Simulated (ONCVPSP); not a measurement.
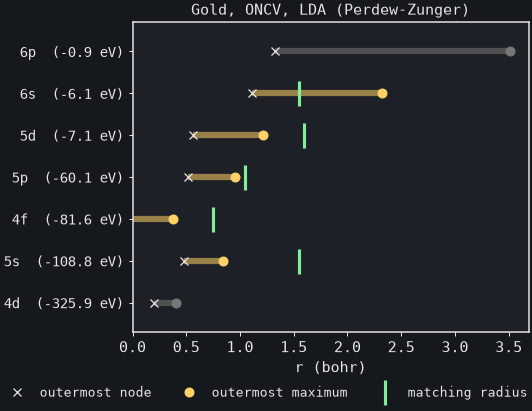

Fig. 1: Outer shells of the all-electron reference atom: each bar runs from the outermost node (or the nucleus) to the outermost maximum of u(r); the tick is the radius chosen for the pseudo-wave. Shells without a tick have no pseudo-wave of their own. Levels, nodes and maxima are from ld1.x, scalar-relativistic.

- Radii against the shells: 5s: 1.55 bohr, outside the maximum; 4f: 0.75 bohr, outside the maximum; 5p: 1.05 bohr, outside the maximum; 5d: 1.60 bohr, outside the maximum; 6s: 1.55 bohr, between node and maximum.

Pseudopotential generation for Au

- system: gold (Au, Z = 79), core [Kr] 4d10, reference valence 4f14 5s2 5p6 5d10 6s1, valence charge 33.
- method: ONCV potential, LDA (Perdew-Zunger), scalar-relativistic, made with ONCVPSP 4.0.1

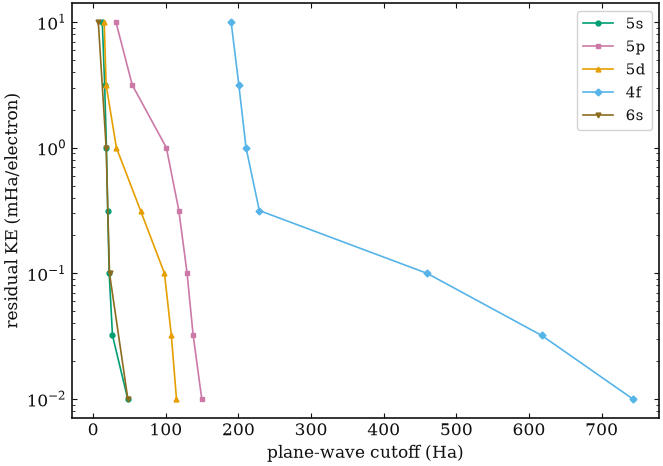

Fig. 2: Residual kinetic energy of the pseudo-waves (the first of each channel, and further valence shells) beyond the plane-wave cutoff, as the generator prints it.

- Hardest wave at 1 mHa per electron: 4f, with rc = 0.75 bohr and qcut = 21 1/bohr. The optimisation minimises, but can't always remove, the kinetic energy above qcut²/2 = 220.5 Ha, and a larger rc would as a rule soften the wave at some cost in transferability.
- Cutoffs for 1 mHa per electron: 4f: 210 Ha; 5p: 101 Ha; 5d: 32 Ha; 5s: 18 Ha; 6s: 18 Ha.
- Cutoffs for the occupied states: 210 Ha for 1 mHa and 460 Ha for 0.1 mHa per electron. The first is set by 4f. The potential isn't sound: its ghost test gives GHOST(-) flagged for s at -1045.5 eV, p at -706.1 eV; GHOST(+) flagged for d at 128.7 eV.

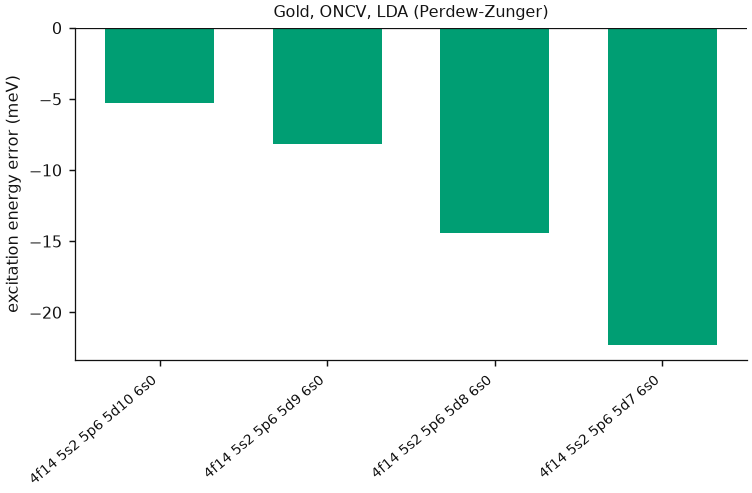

Fig. 3: Errors, all-electron minus pseudo, of the energies of valence configurations relative to the unpolarised reference 4f14 5s2 5p6 5d10 6s1.

- Worst configuration: 4f14 5s2 5p6 5d7 6s0 (charge +4): the error is -22 meV on an all-electron energy of +113.44 eV relative to the reference, or 0.02 %.
- Configurations within 10 meV and within 50 meV: 2 and 4 of 4.

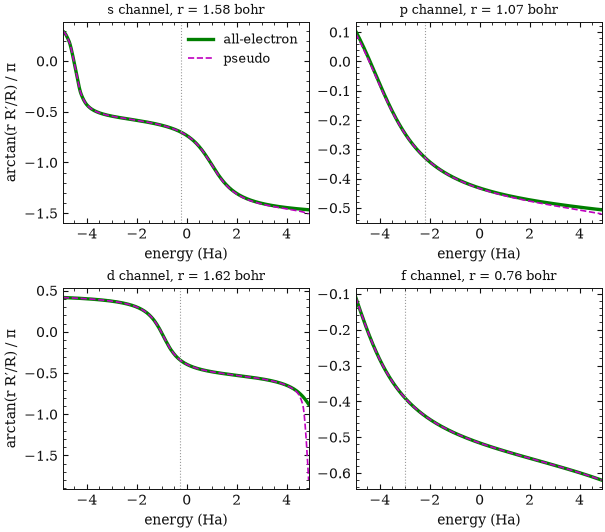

Fig. 4: Unwrapped phase arctan(r R′/R) in units of π against energy, all-electron (solid) and pseudo (dashed); the pseudo phase is matched to the all-electron one at the reference energy. Here R(r) is the radial function. A near-vertical step is a level narrower than the spacing of the points behind the curves. The dotted line marks the reference energy of the channel.

- Range over which the phases agree within 0.05 rad: s: up to about 4.2 Ha; p: over the whole range drawn; d: up to about 4.4 Ha; f: over the whole range drawn.
- Ghost states: Going away from the reference energies, the phases part by more than π/2 in: d at about 4.8 Ha (above its reference energy, pseudo phase lower, at the flagged ghost). Such a step is either a state that only one of the two atoms has or an ordinary level shifted in energy. The separate test gives: GHOST(-) flagged for s at -1045.5 eV, p at -706.1 eV; GHOST(+) flagged for d at 128.7 eV. The bound ghosts lie below the range of the plot.

These pictures come from the run below.

## Input
```
# ATOM AND REFERENCE CONFIGURATION
# atsym  z   nc   nv     iexc    psfile
  Au 79.00    9    5        3      upf
#
#   n    l    f
    1    0    2.00
    2    0    2.00
    2    1    6.00
    3    0    2.00
    3    1    6.00
    3    2   10.00
    4    0    2.00
    4    1    6.00
    4    2   10.00
    4    3   14.00
    5    0    2.00
    5    1    6.00
    5    2   10.00
    6    0    1.00
#
# PSEUDOPOTENTIAL AND OPTIMIZATION
# lmax
    3
#
#   l,   rc,      ep,       ncon, nbas, qcut
    0    1.55    0.00    3    6    6.90
    1    1.05    0.00    4    7    8.00
    2    1.60    0.00    5    9    5.60
    3    0.75    0.00    4    9   21.00
#
# LOCAL POTENTIAL
# lloc, lpopt,  rc(5),   dvloc0
    4    1    0.45    1.00
#
# VANDERBILT-KLEINMAN-BYLANDER PROJECTORs
# l, nproj, debl
    0    2    3.70
    1    1    1.70
    2    2    2.80
    3    2    3.20
#
# MODEL CORE CHARGE
# icmod, fcfact, rcfact
    3    3.00    1.45
#
# LOG DERIVATIVE ANALYSIS
# epsh1, epsh2, depsh
   -5.00    5.00    0.04
#
# OUTPUT GRID
# rlmax, drl
    6.00    0.01
#
# TEST CONFIGURATIONS
# ncnf
    4
# nvcnf
#   n    l    f
    5
    4    3   14.00
    5    0    2.00
    5    1    6.00
    5    2   10.00
    6    0    0.00
#
    5
    4    3   14.00
    5    0    2.00
    5    1    6.00
    5    2    9.00
    6    0    0.00
#
    5
    4    3   14.00
    5    0    2.00
    5    1    6.00
    5    2    8.00
    6    0    0.00
#
    5
    4    3   14.00
    5    0    2.00
    5    1    6.00
    5    2    7.00
    6    0    0.00
#
```

Run as:
```bash
oncvpsp.x < Au.dat > Au.out
```

## The program's output (extracts)
```
ONCVPSP  (Optimized Norm-Conservinng Vanderbilt PSeudopotential)
scalar-relativistic version 4.0.1

#   n    l    f        energy (Ha)
    1    0    2.00    -2.9665404E+03
    2    0    2.00    -5.2345867E+02
    2    1    6.00    -4.5265669E+02
    3    0    2.00    -1.2353758E+02
    3    1    6.00    -1.0300709E+02
    3    2   10.00    -8.1054105E+01
    4    0    2.00    -2.6789819E+01
    4    1    6.00    -2.0056563E+01
    4    2   10.00    -1.1975832E+01
    4    3   14.00    -2.9984956E+00
    5    0    2.00    -3.9975930E+00
    5    1    6.00    -2.2072168E+00
    5    2   10.00    -2.6154473E-01
    6    0    1.00    -2.2381113E-01

Reference configufation results
  iterations    29
  all-electron total energy (Ha)   -1.90013717D+04

Begin loop to  construct optimized pseudo wave functions
and semi-local pseudopoentials for all angular momenta

Calculating optimized projector #   1

 for l=   0

    Fraction of norm inside rc  0.966496
    Optimizing pswf for qcut=   6.89 a_B^-1,  ecut=  23.73 Ha
    Residual kinetic energy error=  3.82D-05 Ha

    Energy error per electron        Cutoff
         Ha          eV             Ha
         0.01000     0.27211       12.49
         0.00100     0.02721       18.21
         0.00010     0.00272       21.96
         0.00001     0.00027       47.50

Calculating optimized projector #   2

 for l=   0

    Fraction of norm inside rc  0.070279
    Optimizing pswf for qcut=   6.89 a_B^-1,  ecut=  23.73 Ha
    Residual kinetic energy error=  5.03D-05 Ha

    Energy error per electron        Cutoff
         Ha          eV             Ha
         0.01000     0.27211        7.02
         0.00100     0.02721       17.84
         0.00010     0.00272       22.43
         0.00001     0.00027       47.67

Calculating optimized projector #   1

 for l=   1

    Fraction of norm inside rc  0.517600
    Optimizing pswf for qcut=   8.02 a_B^-1,  ecut=  32.16 Ha
    Residual kinetic energy error=  8.47D-03 Ha

    Energy error per electron        Cutoff
         Ha          eV             Ha
         0.01000     0.27211       31.32
         0.00100     0.02721      100.73
         0.00010     0.00272      129.25
         0.00001     0.00027      149.45

   Wellstate for l =  2  n =  7
     eigenvalue =   2.5385
     asymptotic potential =   3.0385
     half-point radius =  3.5011

Calculating optimized projector #   1

 for l=   2

    Fraction of norm inside rc  0.578160
    Optimizing pswf for qcut=   5.59 a_B^-1,  ecut=  15.62 Ha
    Residual kinetic energy error=  7.92D-03 Ha

    Energy error per electron        Cutoff
         Ha          eV             Ha
         0.01000     0.27211       15.15
         0.00100     0.02721       31.91
         0.00010     0.00272       98.09
         0.00001     0.00027      114.61

Calculating optimized projector #   2

 for l=   2

    Fraction of norm inside rc  0.085956
    Optimizing pswf for qcut=   5.59 a_B^-1,  ecut=  15.62 Ha
    Residual kinetic energy error=  9.82D-03 Ha

    Energy error per electron        Cutoff
         Ha          eV             Ha
         0.01000     0.27211       15.53
         0.00100     0.02721       20.32
         0.00010     0.00272       39.14
         0.00001     0.00027       93.19

   Wellstate for l =  3  n =  5
     eigenvalue =   0.2015
     asymptotic potential =   0.7015
     half-point radius = 15.2904

Calculating optimized projector #   1

 for l=   3

    Fraction of norm inside rc  0.870340
    Optimizing pswf for qcut=  20.99 a_B^-1,  ecut= 220.36 Ha
    Residual kinetic energy error=  3.94D-04 Ha

    Energy error per electron        Cutoff
         Ha          eV             Ha
         0.01000     0.27211      189.90
         0.00100     0.02721      210.40
         0.00010     0.00272      459.55
         0.00001     0.00027      742.74

Calculating optimized projector #   2

 for l=   3

    Fraction of norm inside rc  0.000020
    Optimizing pswf for qcut=  20.99 a_B^-1,  ecut= 220.36 Ha
    Residual kinetic energy error=  3.71D-08 Ha

    Energy error per electron        Cutoff
         Ha          eV             Ha
         0.01000     0.27211        0.46
         0.00100     0.02721       36.07
         0.00010     0.00272      113.13
         0.00001     0.00027      156.95

Construct Vanderbilt / Kleinmman-Bylander projectors

B matrix Hermiticity error, ll=   0
   1   2    6.5865E-04

  Orthonormal projector coefficients  4.9361E+01  2.5466E+00

B matrix Hermiticity error, ll=   2
   1   2   -3.6024E-04

  Orthonormal projector coefficients  2.2289E+01  2.6056E+00

B matrix Hermiticity error, ll=   3
   1   2    2.7114E-05

  Orthonormal projector coefficients -2.5871E+01 -1.2584E+01

Model core correction analysis
  based on d2Exc/dn_idn_j

d2excae - all-electron derivatives

   -2.967167D-02   -1.118784D-02   -7.908666D-03   -3.214415D-03
   -7.739725D-04
   -1.118777D-02   -2.665087D-02   -2.333014D-02   -1.220494D-02
   -1.697459D-03
   -7.908639D-03   -2.333033D-02   -2.280505D-02   -1.467371D-02
   -2.586906D-03
   -3.214422D-03   -1.220517D-02   -1.467345D-02   -1.582243D-02
   -9.712735D-03
   -7.739818D-04   -1.697606D-03   -2.586909D-03   -9.711483D-03
   -2.325189D-02

d2excps - pseudofunction derivatives with no core correction

   -5.751043D-02   -2.339021D-02   -1.030666D-02   -3.507717D-03
   -1.666454D-03
   -2.339037D-02   -2.597909D-02   -2.251890D-02   -1.179094D-02
   -1.791029D-03
   -1.030667D-02   -2.251900D-02   -2.510957D-02   -1.581131D-02
   -2.509923D-03
   -3.507738D-03   -1.179114D-02   -1.581107D-02   -1.639459D-02
   -9.691927D-03
   -1.666486D-03   -1.791202D-03   -2.509927D-03   -9.690679D-03
   -2.326275D-02

rms 2nd derivative error    6.622480E-03

rmatch, rhocmatch    0.5664   88.7768

Teter function model core charge with specified parameters

d2excps - pseudofunction derivatives with core correction

   -4.225970D-02   -1.755562D-02   -8.321571D-03   -2.953562D-03
   -1.224855D-03
   -1.755565D-02   -2.141805D-02   -2.027855D-02   -1.106364D-02
   -1.488732D-03
   -8.321555D-03   -2.027862D-02   -2.339382D-02   -1.521286D-02
   -2.395830D-03
   -2.953569D-03   -1.106381D-02   -1.521260D-02   -1.617618D-02
   -9.657489D-03
   -1.224870D-03   -1.488872D-03   -2.395832D-03   -9.656241D-03
   -2.324052D-02

rms 2nd derivative error    3.407480E-03

Pseudoatom total energy -569.346311

Diagnostic tests using Vanderbilt-Kleinman-Bylander pseudopotentials
  1 or more projectors used as specified by nproj input data

   l    rcore       rmatch      e in        delta e   norm test  slope test

   0   1.5565136   1.6037727  -3.9975930   0.0000253   1.0003100   1.0002927
   0   1.5565136   1.6037727  -0.2238111   0.0000100   1.0000682   1.0000304

   1   1.0550770   1.0871114  -2.2072168  -0.0000510   0.9999981   1.0000635

   2   1.6037727   1.6524667  -0.2615447  -0.0000050   1.0000855   1.0000870
   2   1.6037727   1.6524667   2.5384553  -0.0000094   1.0006247   1.0006247

   3   0.7502383   0.7730172  -2.9984956  -0.0000925   1.0007248   1.0007632
   3   0.7502383   0.7730172   0.2015044  -0.0000608   1.0011969   1.0011969

 Testing for bound ghosts
   n   l    E NL Schr. Eq   E Basis Diag.   E Cutoff

       0                      -38.420014     53.36  WARNING - GHOST(-)
   1   0       -3.997568       -3.997424     53.36
   2   0       -0.223801       -0.170049     53.36

       1                      -25.947970    138.08  WARNING - GHOST(-)
   2   1       -2.207268       -2.205636    138.08

   3   2       -0.261550       -0.257433    172.22

   4   3       -2.998588       -2.997928    878.22

 Testing for highly-localized positive-energy ghosts
       l    <radius>/rc     E Basis Diag.   E Cutoff

       2        0.223289        4.731228    172.22  WARNING - GHOST(+)

Test configuration 0

   n   l     f        eae           eps        diff
   1   0  2.0000-2966.54040975
   2   0  2.0000 -523.45867087
   2   1  6.0000 -452.65668964
   3   0  2.0000 -123.53758367
   3   1  6.0000 -103.00708855
   3   2 10.0000  -81.05410526
   4   0  2.0000  -26.78981932
   4   1  6.0000  -20.05656294
   4   2 10.0000  -11.97583221
   4   3 14.0000   -2.99849556   -2.99858806   -9.25D-05
   5   0  2.0000   -3.99759300   -3.99756767    2.53D-05
   5   1  6.0000   -2.20721679   -2.20726775   -5.10D-05
   5   2 10.0000   -0.26154473   -0.26154976   -5.03D-06
   6   0  1.0000   -0.22381113   -0.22380109    1.00D-05

    Total energies and differences
      AE_ref= -1.90013717D+04  AE_tst= -1.90013717D+04  dif=  0.00D+00
      PS_ref= -5.69346311D+02  PS_tst= -5.69346311D+02  dif=  7.50D-12
      PSP excitation error= -7.50D-12

Test configuration 1

   n   l     f        eae           eps        diff
   1   0  2.0000-2966.85533361
   2   0  2.0000 -523.77071946
   2   1  6.0000 -452.96881001
   3   0  2.0000 -123.85042650
   3   1  6.0000 -103.31993427
   3   2 10.0000  -81.36666109
   4   0  2.0000  -27.10313933
   4   1  6.0000  -20.36989216
   4   2 10.0000  -12.28909690
   4   3 14.0000   -3.31187214   -3.31787292   -6.00D-03
   5   0  2.0000   -4.31248746   -4.31430357   -1.82D-03
   5   1  6.0000   -2.52368121   -2.52401542   -3.34D-04
   5   2 10.0000   -0.57402831   -0.57401042    1.79D-05

    Total energies and differences
      AE_ref= -1.90013717D+04  AE_tst= -1.90010125D+04  dif=  3.59D-01
      PS_ref= -5.69346311D+02  PS_tst= -5.68986912D+02  dif=  3.59D-01
      PSP excitation error= -1.95D-04

Test configuration 2

   n   l     f        eae           eps        diff
   1   0  2.0000-2967.34306174
   2   0  2.0000 -524.25979550
   2   1  6.0000 -453.45784256
   3   0  2.0000 -124.33839062
   3   1  6.0000 -103.80789220
   3   2 10.0000  -81.85487544
   4   0  2.0000  -27.59053290
   4   1  6.0000  -20.85724153
   4   2 10.0000  -12.77642350
   4   3 14.0000   -3.79878704   -3.80262533   -3.84D-03
   5   0  2.0000   -4.79434899   -4.79572368   -1.37D-03
   5   1  6.0000   -2.99922131   -2.99941078   -1.89D-04
   5   2  9.0000   -1.01526059   -1.01523255    2.80D-05

    Total energies and differences
      AE_ref= -1.90013717D+04  AE_tst= -1.90002223D+04  dif=  1.15D+00
      PS_ref= -5.69346311D+02  PS_tst= -5.68196670D+02  dif=  1.15D+00
      PSP excitation error= -2.99D-04

Test configuration 3

   n   l     f        eae           eps        diff
   1   0  2.0000-2967.89357915
   2   0  2.0000 -524.81209096
   2   1  6.0000 -454.01012401
   3   0  2.0000 -124.88810369
   3   1  6.0000 -104.35759648
   3   2 10.0000  -82.40508686
   4   0  2.0000  -28.13865362
   4   1  6.0000  -21.40521276
   4   2 10.0000  -13.32426670
   4   3 14.0000   -4.34576778   -4.34585586   -8.81D-05
   5   0  2.0000   -5.33170839   -5.33263240   -9.24D-04
   5   1  6.0000   -3.52716425   -3.52708493    7.93D-05
   5   2  8.0000   -1.50366581   -1.50355310    1.13D-04

    Total energies and differences
      AE_ref= -1.90013717D+04  AE_tst= -1.89989667D+04  dif=  2.40D+00
      PS_ref= -5.69346311D+02  PS_tst= -5.66940818D+02  dif=  2.41D+00
      PSP excitation error= -5.29D-04

Test configuration 4

   n   l     f        eae           eps        diff
   1   0  2.0000-2968.49816367
   2   0  2.0000 -525.41877850
   2   1  6.0000 -454.61684380
   3   0  2.0000 -125.49048063
   3   1  6.0000 -104.95996223
   3   2 10.0000  -83.00824270
   4   0  2.0000  -28.73819308
   4   1  6.0000  -22.00447097
   4   2 10.0000  -13.92326104
   4   3 14.0000   -4.94338365   -4.93794964    5.43D-03
   5   0  2.0000   -5.91459083   -5.91507623   -4.85D-04
   5   1  6.0000   -4.09773816   -4.09719726    5.41D-04
   5   2  7.0000   -2.03117673   -2.03082636    3.50D-04

    Total energies and differences
      AE_ref= -1.90013717D+04  AE_tst= -1.89972028D+04  dif=  4.17D+00
      PS_ref= -5.69346311D+02  PS_tst= -5.65176620D+02  dif=  4.17D+00
      PSP excitation error= -8.18D-04
```

## Key numbers

- outcome: generated, with a ghost state
- cutoffs needed: 210 Ha and 460 Ha (the cutoffs at which the residual kinetic energy of the hardest occupied pseudo-wave falls to 1 and 0.1 mHa per electron)
- ghost test: GHOST(-) flagged for s at -1045.5 eV, p at -706.1 eV; GHOST(+) flagged for d at 128.7 eV
- largest excitation error: -22 meV (all-electron minus pseudo) for 4f14 5s2 5p6 5d7 6s0, out of 4 test configurations
- rms error of d²Exc/dni dnj: 6.62 mHa without and 3.41 mHa with the model core
- range over which the phases arctan(r R′/R) at the test radius agree within 0.05 rad (a looser test near the poles than one of phase shifts): s: up to about 4.2 Ha; p: over the whole range computed; d: up to about 4.4 Ha; f: over the whole range computed
- hardware: 1 CPU thread, shared host
- wall time: 5.2 s

## Notes

The potential has a bound ghost state, so it can't be used as it stands.
